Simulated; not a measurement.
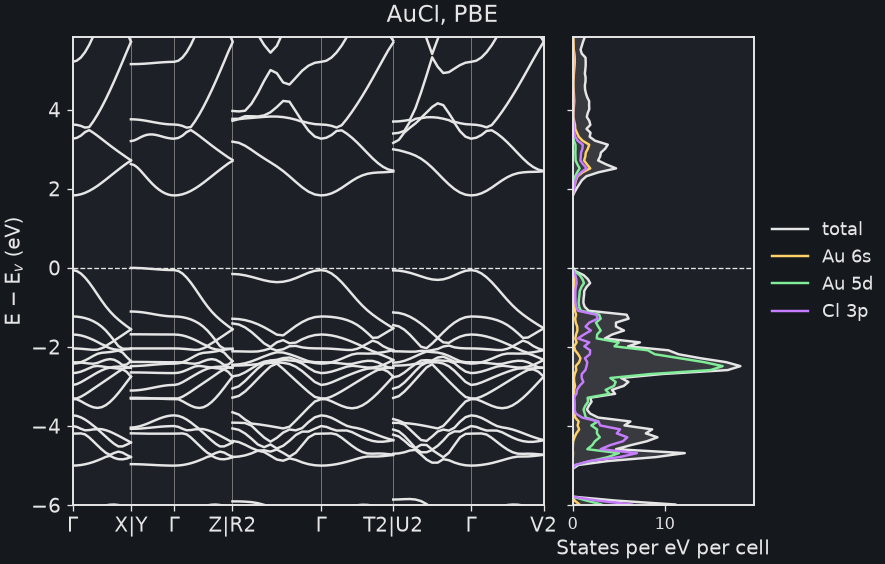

Band structure and density of states. Energies are counted from the top of the valence band. The partial curves are projected on Löwdin-orthogonalised atomic shells; they sum to less than the total at higher energies, where shells without a projector contribute.

System: AuCl, space group P-1 (No. 2), 4 atoms in the cell.

Computed with an electronic-structure code: DFT PBE, scalar-relativistic, plane waves, PAW, no spin polarisation, 6×6×6 k mesh, 420 eV cutoff, Gaussian smearing of 0.02 eV.

> What does the band structure say about the gap?

A semiconductor. The gap along this path is 1.83 eV, from the valence-band top at Y to the conduction-band bottom at Γ; the smallest direct gap, at Γ, is only slightly larger at 1.89 eV.

> How much do the top valence band and the lowest conduction band disperse along the path?

The top valence band spans 1.5 eV and the lowest conduction band 1.4 eV.

> How many bands meet at the valence-band top?

The top valence level at Y is a single band, not degenerate (spin aside).

> Where is the tallest peak in the window, and which states make it?

The tallest peak in the window is at −2.5 eV; by projected weight it is Au 5d (85 %).

The structure is an invented one, so it need not be a known or stable phase. Spin-orbit coupling is left out, which matters for Au.

Time and hardware: the PBE single point behind this (4 atoms in its input) needed 2 min of wall time on one thread of Arm Neoverse V2, with a peak memory of 1.1 GiB. Launch command: `dft run input.yaml --threads 1 --pin off --max-ram 3072MiB --backend cpu --events-out ev --progress --plain --runs-dir out`. The host was shared with other jobs. The program was a development build.
